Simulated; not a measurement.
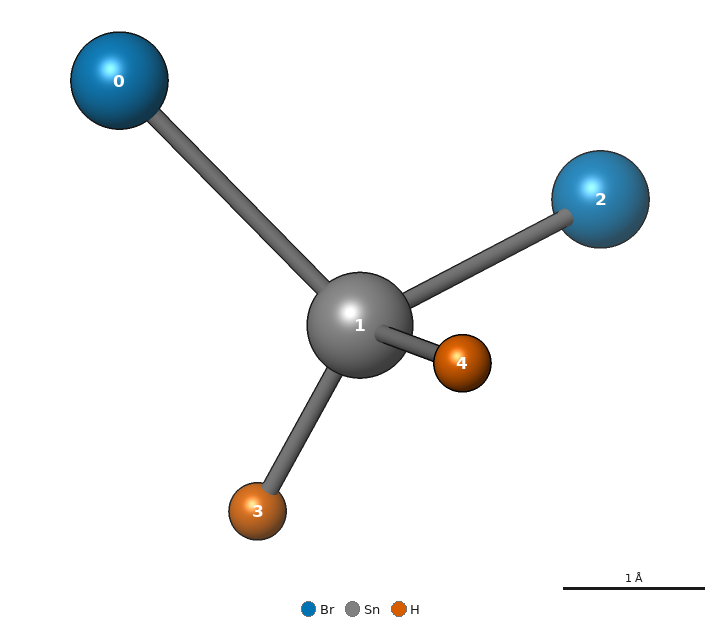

The structure as it stands in the input. Atoms are numbered from 0, in the order of the input.

Input:

```yaml
crystal:
  periodic: [false, false, false]
  atoms:
    - {symbol: Br, position_ang: [-2.105883, 0.491320, -0.865036]}
    - {symbol: Sn, position_ang: [0.091276, 0.087219, 0.181954]}
    - {symbol: Br, position_ang: [1.259591, -1.607210, -1.178539]}
    - {symbol: H, position_ang: [-0.177554, -0.573913, 1.721495]}
    - {symbol: H, position_ang: [0.982470, 1.528883, 0.098726]}
basis:
  gaussian: {orbitals: def2-SVP}
hamiltonian: {xc: {name: BLYP}}
md: {timestep: 1 fs, n_steps: 20, ensemble: nvt_nose_hoover, temperature: 700, initial_velocities: maxwell_boltzmann, seed: 58}
```

It was started with:

```sh
dft run in.yaml --threads 4 --pin off --events-out ev --progress --plain --max-ram 10444MiB
```

What the program printed (its end):

```
mean field -145941.13754556 eV, -5363.2378823432 hartree, gradient 1.5e-5 eV, S^2 0.000000; 1 other end points of the search recorded, 0 dependent functions left out
the calculation of the forces begins
reference -145941.13789637 eV, -5363.2378952353 hartree; 47, 47 occupied and 53, 53 virtual orbitals, 1097 factors
md step    20: t =    20.00 fs  T =   507.6 K  F+E_penalty+E_count = -145941.13754556 eV  E_kin = 0.196835 eV  conserved = -145940.94229553 eV  (25 SCF iters)
Total energy: -145941.13789637 eV, -5363.2378952353 hartree
Atom 0 at    -2.100038     0.494939    -0.862106 Å, force    -1.059638     0.166038    -0.296199 eV/Å
Atom 1 at     0.065576     0.104867     0.194643 Å, force     1.688038    -0.079844     0.400958 eV/Å
Atom 2 at     1.285990    -1.637978    -1.201501 Å, force    -0.016400    -0.066086    -0.054861 eV/Å
Atom 3 at     0.210729    -0.497611     1.809812 Å, force    -0.428309    -0.084902     0.066875 eV/Å
Atom 4 at     1.064802     1.526293     0.104012 Å, force    -0.183691     0.064794    -0.116772 eV/Å
Dipole moment:    -0.055655     0.242540     0.343800 e Å
```

The calculation finished and met its thresholds.

Run time: the run behind this (5 atoms in its input) took 22 s of wall time on 4 threads of Arm Neoverse V1. The host was shared with other jobs. The program was a development build.
